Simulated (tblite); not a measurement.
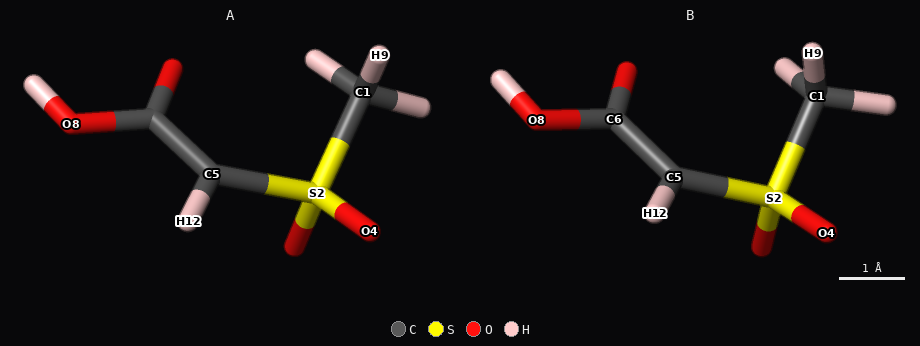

Two geometries of C$_{3}$H$_{5}$O$_{4}$S (multiplicity 2), drawn at one scale. One is the start of a relaxation, the other its converged end. The picture is a stick view, seen at a tilt.

Level of theory: tblite, GFN2-xTB geometry optimisation, gas phase. 

Q: Which one is relaxed?

A: Structure A is the relaxed one. The energy falls by 4.63 kcal/mol in 86 geometry steps. An H atom moves most after the best rigid fit: 0.42 Å. By element the largest moves are H 0.42 Å, O 0.22 Å, S 0.12 Å, C 0.11 Å. Near-neighbour distances that change, for instance: C–S 1.700 → 1.773 Å, C–S 1.766 → 1.798 Å, O–S 1.468 → 1.448 Å, C–H 1.103 → 1.083 Å. Bond angles that change, for instance: O–S–C 108.3° → 100.0°, C–O–H 104.7° → 110.1°, C–S–C 105.5° → 109.1°.

Time and hardware: the GFN2-xTB geometry optimisation behind this (13 atoms in its input) took 0.52 s (wall time) on one thread of Arm Neoverse V1, with a peak memory of 0.17 GiB. The host was shared, so the time is rough.
